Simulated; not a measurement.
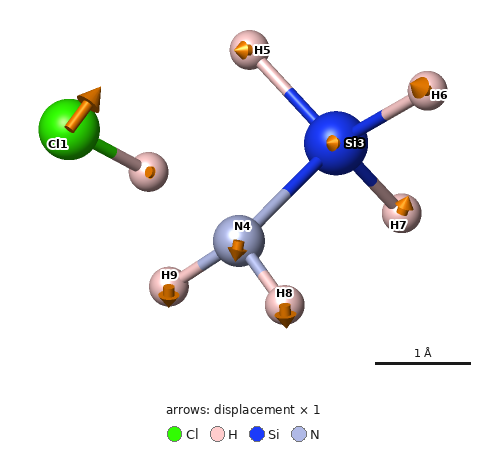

This is a relaxation of SiNH6Cl (coarse preliminary run). The starting structure is drawn; orange arrows show the displacements, at their true length. The two geometries are superimposed by the best rigid fit.

A ball-and-stick model, seen from a free direction.

Computed with RKS PBE-D4/def2-SVP. Settings: force threshold 0.03 eV/Å; at most 250 steps.

Question: What did the optimiser do to the structure, and how much energy did it gain?

Answer: The energy falls by 12.0 kJ/mol in 8 geometry steps. Largest force component: 0.81 eV/Å at the start, 0.0067 eV/Å at the end. The Cl atom moves most after the best rigid fit: 0.59 Å. Largest moves by element: Cl 0.59 Å, H 0.28 Å, N 0.23 Å, Si 0.15 Å. Among the contacts that change: H–Si 1.458 → 1.498 Å, H–Si 1.469 → 1.508 Å, N–Si 1.751 → 1.785 Å, Cl–H 1.336 → 1.361 Å. Among the angles between lasting bonds that change: N–Si–H 104.2° → 106.6°, H–Si–H 114.4° → 112.1°, N–Si–H 104.6° → 106.7°.

The run behind this (9 atoms in its input) needed 2.9 s of wall time on 4 threads of AMD EPYC 9R45. The command was `dft run in.yaml --threads 4 --pin off --events-out ev --progress --plain --max-ram 9574MiB`. The host was shared, and the program was a development build.
